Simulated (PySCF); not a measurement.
C₆H₁₈Al₂O₂: NMR shielding calculation

C₆H₁₈Al₂O₂, computed with GIAO PBE0/pcSseg-1 Al:pcSseg-2 NMR shielding, non-relativistic, gas phase (PySCF 2.14.0).

The geometry comes from this level: PBE0-D3(BJ)/def2-SVP. It belongs to a series of runs on one base structure; here: bridge OMe. Figures and captions count atoms from 1; the log counts them from 0 in places.

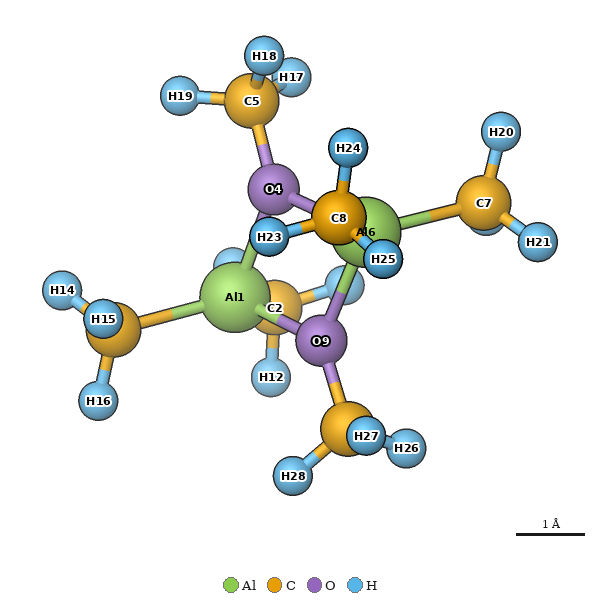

*The structure as given in the input (ball-and-stick view, seen at a tilt; atoms are numbered from 1 in the order of the input). Sticks mark near contacts.*

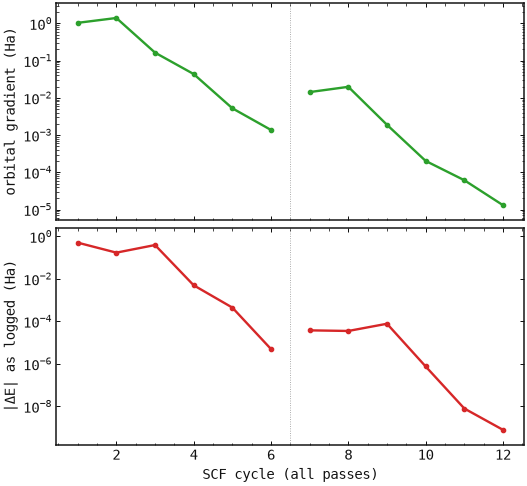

*Convergence of the self-consistent field: orbital gradient and size of the energy change against the SCF cycle. The dotted line marks the change from a coarse to the final integration grid.*

The first 6 cycles use a coarse grid, the final grid takes over at cycle 7, and the field converges after 12 cycles in all.

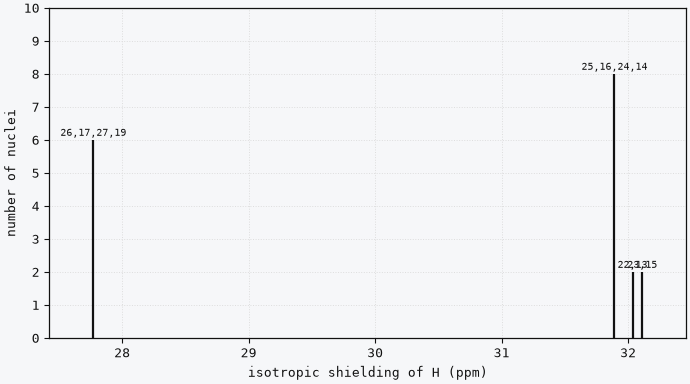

*Isotropic shieldings of the hydrogen nuclei in this fixed geometry, labelled by atom number; shielding grows to the right, so chemical shift grows to the left.*

The least shielded is H26 (27.8 ppm), the most shielded H15 (32.1 ppm).

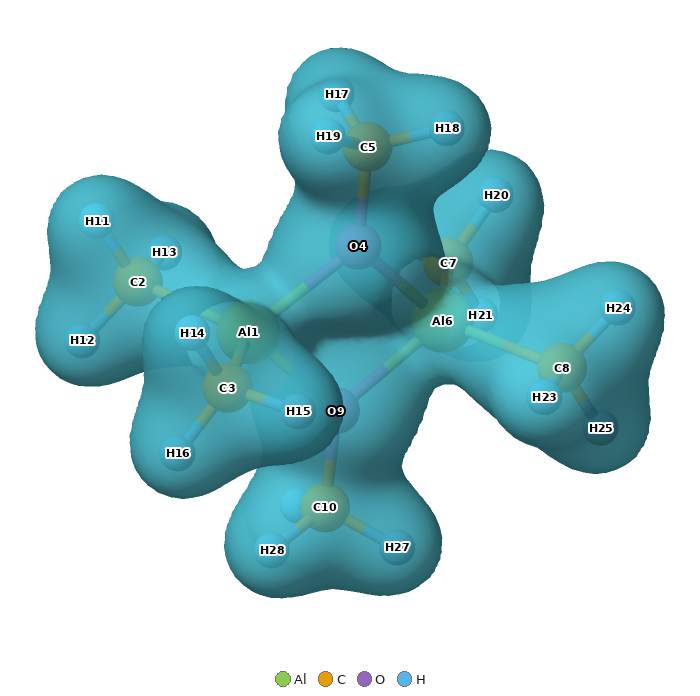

*Isosurface of the electron density at 0.2 e/Å³ (cyan), seen at a tilt.*

At this value the surface is in one piece. On the grid the lowest density along these lines, outside the cores, is 1.7 e/Å³ (C–O, 1.40 Å), 0.5 e/Å³ (Al–O, 1.87 Å), 0.64 e/Å³ (C–Al, 1.96 Å) and 1.9 e/Å³ (C–H, 1.10 Å).

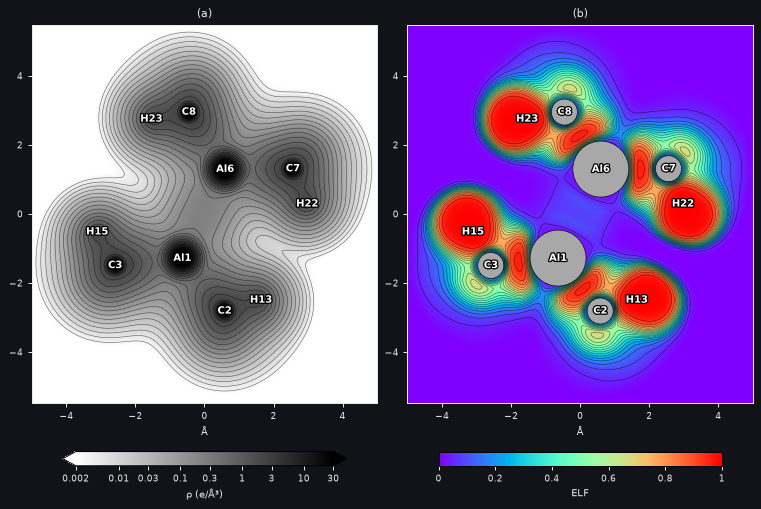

*(a) electron density; (b) ELF on the plane of atoms Al6, C7 and H22. Grey discs, where drawn, cover atomic cores.*

C–Al (1.96 Å): ρ at the midpoint is about 0.74 e/Å³; the ELF peaks at about 0.95 between the atoms, which marks a shared but strongly polarised pair.

The input that produced these results follows, with the program's output.

### The input
```
{"job": {"kind": "nmr", "xc": "PBE0", "basis": {"default": "pcSseg-1", "Al": "pcSseg-2"}}, "charge": 0, "multiplicity": 1}
Al    -0.415464    -0.700030    -1.178855
C     -1.626116     0.302622    -2.350446
C      0.183319    -2.517217    -1.602277
O     -0.909610    -0.511236     0.614855
C     -2.080624    -0.920930     1.273291
Al     0.430588     0.657575     1.191791
C     -0.278685     2.468142     1.445413
C      1.644106    -0.179165     2.483710
O      0.993193     0.365873    -0.566682
C      2.123870     0.853009    -1.242006
H     -2.583695    -0.223638    -2.506881
H     -1.194246     0.459756    -3.354007
H     -1.863267     1.297890    -1.938514
H     -0.665079    -3.215462    -1.706746
H      0.848761    -2.924103    -0.822911
H      0.733471    -2.558589    -2.558287
H     -2.900485    -0.200180     1.114579
H     -1.899730    -1.012199     2.356187
H     -2.404783    -1.906733     0.903023
H     -0.868565     2.553710     2.374528
H      0.523741     3.222231     1.519425
H     -0.935747     2.771342     0.612980
H      1.927353    -1.200912     2.180791
H      1.192197    -0.249391     3.488264
H      2.577371     0.397138     2.607262
H      1.942755     1.865731    -1.639512
H      2.990625     0.892102    -0.562510
H      2.384766     0.189643    -2.081934
```

The first line tells a small driver script what to run in PySCF; the rest is the geometry in Å.

Run as:
```bash
OMP_NUM_THREADS=2 python <driver script> task.json out
```

### Log
```
coarse grid: 23096 points
cycle   1  E = -873.9757929167  dE =  5.077e-01  |g| = 1.037e+00  |ddm| = 4.400e+00
cycle   2  E = -873.8040673154  dE =  1.717e-01  |g| = 1.400e+00  |ddm| = 1.795e+00
cycle   3  E = -874.1959709217  dE = -3.919e-01  |g| = 1.643e-01  |ddm| = 1.167e+00
cycle   4  E = -874.2009633085  dE = -4.992e-03  |g| = 4.367e-02  |ddm| = 1.374e-01
cycle   5  E = -874.2014076218  dE = -4.443e-04  |g| = 5.254e-03  |ddm| = 3.290e-02
cycle   6  E = -874.2014125778  dE = -4.956e-06  |g| = 1.375e-03  |ddm| = 5.307e-03
final grid: 210144 points
cycle   7  E = -874.2749176864  dE = -3.769e-05  |g| = 1.432e-02  |ddm| = 2.604e-02
cycle   8  E = -874.2748824034  dE =  3.528e-05  |g| = 1.981e-02  |ddm| = 2.064e-02
cycle   9  E = -874.2749595488  dE = -7.715e-05  |g| = 1.890e-03  |ddm| = 1.243e-02
cycle  10  E = -874.2749603014  dE = -7.527e-07  |g| = 2.026e-04  |ddm| = 1.758e-03
cycle  11  E = -874.2749603093  dE = -7.878e-09  |g| = 6.141e-05  |ddm| = 1.902e-04
cycle  12  E = -874.2749603101  dE = -7.801e-10  |g| = 1.311e-05  |ddm| = 6.190e-05
converged SCF energy = -874.2749603101

GIAO shielding tensors (ppm)
atom      isotropic    diamagn.    paramagn.     s11        s22        s33       span
  0 Al     400.378     801.745    -401.368    329.081    356.848    515.204    186.124
  1 C      197.421     254.823     -57.402    193.448    195.319    203.495     10.047
  2 C      198.396     254.562     -56.166    192.992    195.267    206.929     13.937
  3 O      311.781     404.760     -92.979    273.919    306.023    355.401     81.482
  4 C      134.748     241.747    -106.999    105.596    113.786    184.863     79.266
  5 Al     400.254     801.774    -401.520    329.372    356.896    514.495    185.123
  6 C      197.491     254.871     -57.381    193.488    195.297    203.688     10.199
  7 C      198.433     254.578     -56.146    193.086    195.170    207.042     13.957
  8 O      311.441     405.056     -93.615    274.111    304.739    355.473     81.361
  9 C      134.728     241.708    -106.980    105.327    113.908    184.949     79.622
 10 H       31.911      30.940       0.971     27.859     28.902     38.973     11.114
 11 H       31.907      31.013       0.894     27.839     28.940     38.941     11.103
 12 H       32.037      34.060      -2.023     27.122     30.576     38.413     11.292
 13 H       31.889      30.844       1.045     27.722     28.980     38.963     11.241
 14 H       32.113      33.572      -1.459     27.176     30.347     38.817     11.640
 15 H       31.878      30.898       0.981     27.728     29.020     38.887     11.159
 16 H       27.758      30.039      -2.281     23.526     25.114     34.636     11.110
 17 H       27.788      29.944      -2.157     22.984     25.773     34.606     11.621
 18 H       27.780      29.884      -2.103     22.964     25.735     34.641     11.677
 19 H       31.902      30.997       0.906     27.847     28.950     38.909     11.062
 20 H       31.899      30.967       0.932     27.811     28.892     38.994     11.183
 21 H       32.033      34.056      -2.023     27.118     30.561     38.420     11.302
 22 H       32.111      33.599      -1.488     27.185     30.350     38.799     11.614
 23 H       31.879      30.856       1.023     27.715     28.977     38.947     11.232
 24 H       31.872      30.902       0.970     27.711     29.003     38.902     11.191
 25 H       27.755      29.840      -2.086     23.384     25.075     34.805     11.421
 26 H       27.764      30.015      -2.251     22.851     25.907     34.536     11.685
 27 H       27.787      30.067      -2.280     22.908     25.959     34.494     11.586
```

### Key numbers

```tsv
quantity	value
outcome	converged
total energy	−874.274960 hartree
HOMO	−7.01 eV
LUMO	0.53 eV
dipole moment	0.07 D
isotropic shielding, Al	400.3 to 400.4 ppm
isotropic shielding, C	134.7 to 198.4 ppm
isotropic shielding, O	311.4 to 311.8 ppm
isotropic shielding, H	27.8 to 32.1 ppm
hardware	2 CPU threads, shared host
wall time	57 s (CPU time 2.2 min)
peak memory	2.3 GiB
```

Hardware used: 2 threads of Intel Xeon 6975P-C. The machine was shared with other jobs.
